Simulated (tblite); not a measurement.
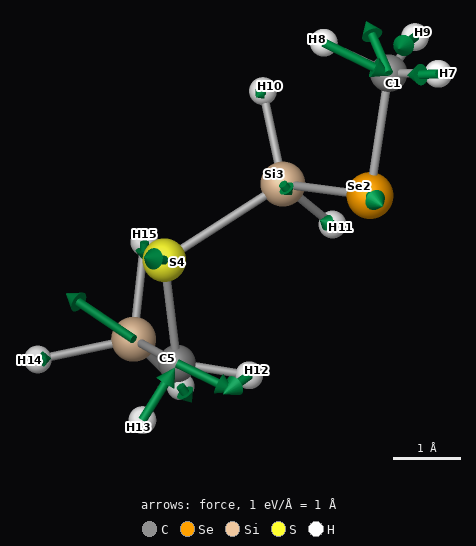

Starting geometry of C2H10SSeSi2 with the computed forces as green arrows. A ball-and-stick model, seen from a free direction.

All numbers below come from tblite, GFN2-xTB geometry optimisation, gas phase. 

### Is this structure relaxed? If not, where do the atoms go?

It isn't relaxed: the largest force vector, on a Si atom, is 1.44 eV/Å. The final displacements have little in common with the starting forces (cosine between the two patterns 0.06). An H atom moves most after the best rigid fit: 2.57 Å. Largest moves by element: H 2.57 Å, Si 1.32 Å, C 1.09 Å, Se 0.98 Å, S 0.92 Å. Near-neighbour distances that change, for instance: C–Si 1.862 → 1.905 Å, C–H 1.118 → 1.086 Å, S–Si 2.152 → 2.132 Å, H–Si 1.483 → 1.465 Å. Bond angles that change, for instance: C–Se–Si 105.6° → 95.2°, S–C–H 112.2° → 104.6°, S–Si–H 112.0° → 105.6°. Among other motions, groups turn about S–Si by about 80°, Se–Si by about 55°, C–Si by about 30°. Over 229 geometry steps the energy falls by 11.3 kcal/mol.

Run time: the GFN2-xTB geometry optimisation behind this (16 atoms in its input) took 3.4 s on one thread of Arm Neoverse N1, with a peak memory of 0.18 GiB. The host was shared with other jobs.
